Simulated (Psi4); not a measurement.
Single-point calculation of CHClFNSi

CHClFNSi, SMILES N#C[SiH](F)Cl, computed with PBE/6-311+G**, RKS (Psi4 1.11).

The geometry comes from this level: PBE0-D4/def2-TZVP.

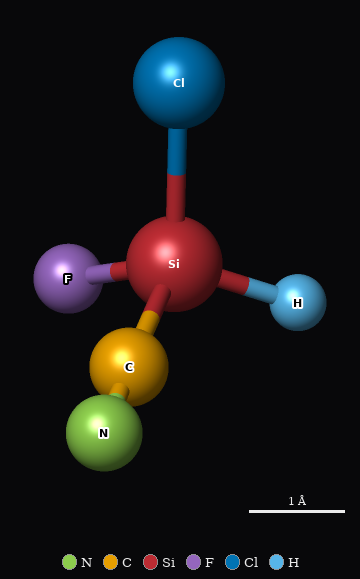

The input geometry (ball-and-stick view, seen at an oblique angle). Bond lengths as drawn: Cl–Si 2.02 Å, C–N 1.15 Å, C–Si 1.84 Å, F–Si 1.58 Å and H–Si 1.47 Å.

### Input file (chclfnsi.dat)
```
memory 1600 mb

molecule molecule1 {
  0 1
  N     -1.977800     0.308700     1.400100
  C     -1.043300     0.191200     0.738300
  Si     0.411900    -0.001400    -0.370200
  F      1.492700     1.050000     0.097500
  Cl     1.130200    -1.872300    -0.149400
  H      0.028400     0.259800    -1.762400
  symmetry c1
}

set {
  basis     6-311+G**
  reference rks
  scf_type  df
  guess     huckel
}

energy('pbe')
print_variables()
```

Command:
```bash
psi4 -n 1 chclfnsi.dat chclfnsi.out
```

### What the program printed
```
Psi4 1.11 release

   => Loading Basis Set <=

    Name: 6-311+G**
    Role: ORBITAL
    Keyword: BASIS

         ---------------------------------------------------------
                                   SCF
                              RKS Reference
                        1 Threads,   1525 MiB Core
         ---------------------------------------------------------

  ==> Geometry <==

    Molecular point group: c1
    Full point group: C1

    Geometry (in Angstrom), charge = 0, multiplicity = 1:

       Center              X                  Y                   Z               Mass
    ------------   -----------------  -----------------  -----------------  -----------------
         N           -2.337747895014     0.663745812104     1.281151416575    14.003074004430
         C           -1.403247895014     0.546245812104     0.619351416575    12.000000000000
         SI           0.051952104986     0.353645812104    -0.489148583425    27.976926534650
         F            1.132752104986     1.405045812104    -0.021448583425    18.998403162730
         CL           0.770252104986    -1.517254187896    -0.268348583425    34.968852682000
         H           -0.331547895014     0.614845812104    -1.881348583425     1.007825032230

  Running in c1 symmetry.

  Rotational constants: A =      0.14835  B =      0.07779  C =      0.05534 [cm^-1]
  Rotational constants: A =   4447.47886  B =   2331.99669  C =   1659.10951 [MHz]
  Nuclear repulsion =  256.963226046751402

  Charge       = 0
  Multiplicity = 1
  Electrons    = 54
  Nalpha       = 27
  Nbeta        = 27

  ==> Algorithm <==

  SCF Algorithm Type is DF.
  DIIS enabled.
  MOM disabled.
  Fractional occupation disabled.
  Guess Type is HUCKEL.
  Energy threshold   = 1.00e-06
  Density threshold  = 1.00e-06
  Integral threshold = 1.00e-12

  ==> Primary Basis <==

  Basis Set: 6-311+G**
    Blend: 6-311+G**
    Number of shells: 62
    Number of basis functions: 132
    Number of Cartesian functions: 137
    Spherical Harmonics?: true
    Max angular momentum: 2

  ==> DFT Potential <==

   => LibXC <=

    Version 7.1.2

   => Composite Functional: PBE <=

    PBE GGA Exchange-Correlation Functional

    Deriv               =              1
    GGA                 =           TRUE
    Meta                =          FALSE

    Exchange Hybrid     =          FALSE
    MP2 Hybrid          =          FALSE

   => Exchange Functionals <=

    1.0000     XC_GGA_X_PBE

   => Correlation Functionals <=

    1.0000     XC_GGA_C_PBE

   => LibXC Density Thresholds  <==

    XC_GGA_C_PBE:  1.00E-12
    XC_GGA_X_PBE:  1.00E-15

   => Molecular Quadrature <=

    Radial Scheme          =       TREUTLER
    Pruning Scheme         =           NONE
    Nuclear Scheme         =       TREUTLER

    Blocking Scheme        =         OCTREE
    BS radius alpha        =              1
    Pruning alpha          =              1
    Radial Points          =             75
    Spherical Points       =            302
    Total Points           =         131231
    Total Blocks           =           1062
    Max Points             =            256
    Max Functions          =            124
    Weights Tolerance      =       1.00E-15

   => Loading Basis Set <=

    Name: (6-311+G** AUX)
    Role: JKFIT
    Keyword: DF_BASIS_SCF

  ==> Integral Setup <==

  DFHelper Memory: AOs need 0.083 GiB; user supplied 0.771 GiB.
  SCF_SUBTYPE=INCORE selected. In-core MEM_DF algorithm will be used.
  Using in-core AOs.

  ==> MemDFJK: Density-Fitted J/K Matrices <==

    J tasked:                   Yes
    K tasked:                    No
    wK tasked:                   No
    Memory [MiB]:               789
    Algorithm:                 Core
    Schwarz Cutoff:           1E-12
    Mask sparsity (%):       6.6690
    Fitting Condition:        1E-10

   => Auxiliary Basis Set <=

  Basis Set: (6-311+G** AUX)
    Blend: HEAVY-AUG-CC-PVTZ-JKFIT
    Number of shells: 184
    Number of basis functions: 634
    Number of Cartesian functions: 788
    Spherical Harmonics?: true
    Max angular momentum: 4

  Cached 100.0% of DFT collocation blocks in 0.347 [GiB].

  Minimum eigenvalue in the overlap matrix is 5.4648743496E-04.
  Reciprocal condition number of the overlap matrix is 7.0590537430E-05.
    Using symmetric orthogonalization.

  ==> Pre-Iterations <==

   -------------------------------------------------------
    Irrep   Nso     Nmo     Nalpha   Nbeta   Ndocc  Nsocc
   -------------------------------------------------------
     A        132     132      27      27      27       0
   -------------------------------------------------------
    Total     132     132      27      27      27       0
   -------------------------------------------------------

  ==> Iterations <==

                           Total Energy        Delta E     RMS |[F,P]|

   @DF-RKS iter   1:  -941.46845318831242   -9.41468e+02   1.44274e-02 DIIS/ADIIS
   @DF-RKS iter   2:  -939.74406753466928    1.72439e+00   1.98902e-02 DIIS/ADIIS
   @DF-RKS iter   3:  -941.97033373070633   -2.22627e+00   9.76608e-03 DIIS/ADIIS
   @DF-RKS iter   4:  -942.36992510262269   -3.99591e-01   5.33805e-03 DIIS/ADIIS
   @DF-RKS iter   5:  -942.53778906847992   -1.67864e-01   3.46904e-03 DIIS/ADIIS
   @DF-RKS iter   6:  -942.61743265082873   -7.96436e-02   6.58432e-04 DIIS/ADIIS
   @DF-RKS iter   7:  -942.62025030090740   -2.81765e-03   2.87288e-04 DIIS/ADIIS
   @DF-RKS iter   8:  -942.62089001552874   -6.39715e-04   4.68669e-05 DIIS
   @DF-RKS iter   9:  -942.62091030475062   -2.02892e-05   1.33002e-05 DIIS
   @DF-RKS iter  10:  -942.62091179236506   -1.48761e-06   3.63097e-06 DIIS
   @DF-RKS iter  11:  -942.62091189866965   -1.06305e-07   9.58496e-07 DIIS
  Energy and wave function converged.

  ==> Post-Iterations <==

   Electrons on quadrature grid:
      Ntotal   =   54.0000062537 ; deviation = 6.254e-06

    Orbital Energies [Eh]
    ---------------------

    Doubly Occupied:

       1A   -100.727422     2A    -65.510224     3A    -24.289791
       4A    -14.016670     5A     -9.931379     6A     -9.222031
       7A     -7.046051     8A     -7.038889     9A     -7.038413
      10A     -5.163352    11A     -3.575815    12A     -3.574197
      13A     -3.571128    14A     -1.139924    15A     -0.859883
      16A     -0.803978    17A     -0.578391    18A     -0.484600
      19A     -0.449577    20A     -0.442924    21A     -0.403444
      22A     -0.378027    23A     -0.350944    24A     -0.341758
      25A     -0.340070    26A     -0.330161    27A     -0.321317

    Virtual:

      28A     -0.093801    29A     -0.084899    30A     -0.026870
      31A     -0.010418    32A      0.006964    33A      0.009640
      34A      0.023531    35A      0.038225    36A      0.049086
      37A      0.067608    38A      0.068586    39A      0.074394
      40A      0.078309    41A      0.083356    42A      0.103272
      43A      0.111268    44A      0.125559    45A      0.136512
      46A      0.184896    47A      0.190665    48A      0.211394
      49A      0.216102    50A      0.227703    51A      0.252141
      52A      0.255927    53A      0.272958    54A      0.285867
      55A      0.295034    56A      0.355042    57A      0.362126
      58A      0.374328    59A      0.424373    60A      0.431771
      61A      0.448213    62A      0.473226    63A      0.487322
      64A      0.560078    65A      0.588704    66A      0.595744
      67A      0.635240    68A      0.651350    69A      0.728978
      70A      0.758193    71A      0.777266    72A      0.787101
      73A      0.823882    74A      0.834469    75A      0.848537
      76A      0.853273    77A      0.883078    78A      0.895438
      79A      1.027488    80A      1.116144    81A      1.143707
      82A      1.173030    83A      1.188847    84A      1.199964
      85A      1.230569    86A      1.266084    87A      1.315882
      88A      1.332092    89A      1.350085    90A      1.373192
      91A      1.437418    92A      1.483420    93A      1.522405
      94A      1.884404    95A      1.931513    96A      1.966763
      97A      1.975308    98A      2.167757    99A      2.182650
     100A      2.298798   101A      2.337843   102A      2.453561
     103A      2.457561   104A      2.554801   105A      2.773076
     106A      2.782855   107A      2.926785   108A      3.050261
     109A      3.627895   110A      3.637678   111A      3.684213
     112A      3.691055   113A      3.822321   114A      3.831525
     115A      4.025151   116A      4.413550   117A      5.512765
     118A      6.151148   119A      6.163001   120A      6.194719
     121A      9.508878   122A     11.113642   123A     11.206094
     124A     11.216693   125A     23.719013   126A     25.636826
     127A     25.685445   128A     26.022060   129A     35.451883
     130A     66.287898   131A    140.385197   132A    214.804534

    Final Occupation by Irrep:
              A
    DOCC [    27 ]
    NA   [    27 ]
    NB   [    27 ]

  @DF-RKS Final Energy:  -942.62091189866965

   => Energetics <=

    Nuclear Repulsion Energy =            256.9632260467514016
    One-Electron Energy =               -1812.3368078233656888
    Two-Electron Energy =                 684.5597725427431897
    DFT Exchange-Correlation Energy =     -71.8071026647986344
    Empirical Dispersion Energy =           0.0000000000000000
    VV10 Nonlocal Energy =                  0.0000000000000000
    Total Energy =                       -942.6209118986696467

Computation Completed

Properties will be evaluated at   0.000000,   0.000000,   0.000000 [a0]

Properties computed using the SCF density matrix

 Multipole Moments:

 ------------------------------------------------------------------------------------
     Multipole            Electronic (a.u.)      Nuclear  (a.u.)        Total (a.u.)
 ------------------------------------------------------------------------------------

 L = 1.  Multiply by 2.5417464519 to convert [e a0] to [Debye]
 Dipole X            :          2.5341860           -2.0765942            0.4575918
 Dipole Y            :         -0.8126229            0.6456700           -0.1669529
 Dipole Z            :          0.6332024           -1.5122033           -0.8790009
 Magnitude           :                                                    1.0049408

 ------------------------------------------------------------------------------------

	total time  =          5 seconds =       0.08 minutes

  Variable Map:
  ----------------------------------------------------------------------------
  "CURRENT ENERGY"              =>    -942.620911898670
  "CURRENT REFERENCE ENERGY"    =>    -942.620911898670
  "DD SOLVATION ENERGY"         =>       0.000000000000
  "DFT FUNCTIONAL TOTAL ENERGY" =>    -942.620911898670
  "DFT TOTAL ENERGY"            =>    -942.620911898670
  "DFT VV10 ENERGY"             =>       0.000000000000
  "DFT XC ENERGY"               =>     -71.807102664799
  "GRID ELECTRONS ALPHA"        =>      27.000003126842
  "GRID ELECTRONS BETA"         =>      27.000003126842
  "GRID ELECTRONS TOTAL"        =>      54.000006253684
  "NUCLEAR REPULSION ENERGY"    =>     256.963226046751
  "ONE-ELECTRON ENERGY"         =>   -1812.336807823366
  "PCM POLARIZATION ENERGY"     =>       0.000000000000
  "PE ENERGY"                   =>       0.000000000000
  "SCF ITERATION ENERGY"        =>    -942.620911898670
  "SCF ITERATIONS"              =>      11.000000000000
  "SCF TOTAL ENERGY"            =>    -942.620911898670
  "TWO-ELECTRON ENERGY"         =>     684.559772542743
  "XC GRID RADIAL POINTS"       =>      75.000000000000
  "XC GRID SPHERICAL POINTS"    =>     302.000000000000
  "XC GRID TOTAL POINTS"        =>  131231.000000000000

  Array Variable Map:
  ----------------------------------------------------------------------------
  "CURRENT DIPOLE"              =>       0.457591822676 ... -0.879000876858 1 by 3
  "SCF DIPOLE"                  =>       0.457591822676 ... -0.879000876858 1 by 3
  "SCF TOTAL ENERGIES"          =>    -941.468453188312 ... -942.620911898670 1 by 11

    Psi4 run time: 0:00:05.13
```

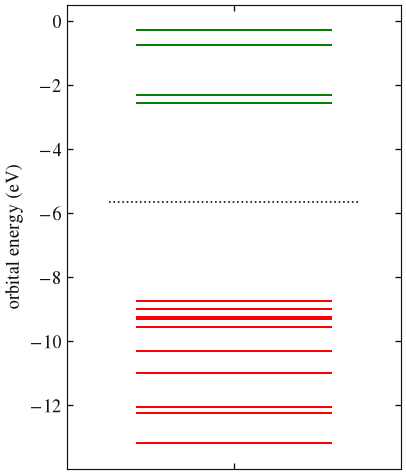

Orbital energies near the frontier; the dotted line parts filled from empty levels, and levels within 0.02 eV of each other stand side by side. Highest filled −8.74 eV, lowest empty −2.55 eV, 6.19 eV apart.

### Key numbers

| quantity | value |
| --- | --- |
| outcome | converged |
| total energy | −942.620912 hartree |
| basis functions | 132 |
| HOMO | −8.74 eV |
| LUMO | −2.55 eV |
| dipole moment | 2.55 D |
| hardware | 1 thread of Intel Xeon (Sapphire Rapids), 16 GiB of memory available, shared host |
| wall time | 6.3 s |
| peak memory | 0.65 GiB |
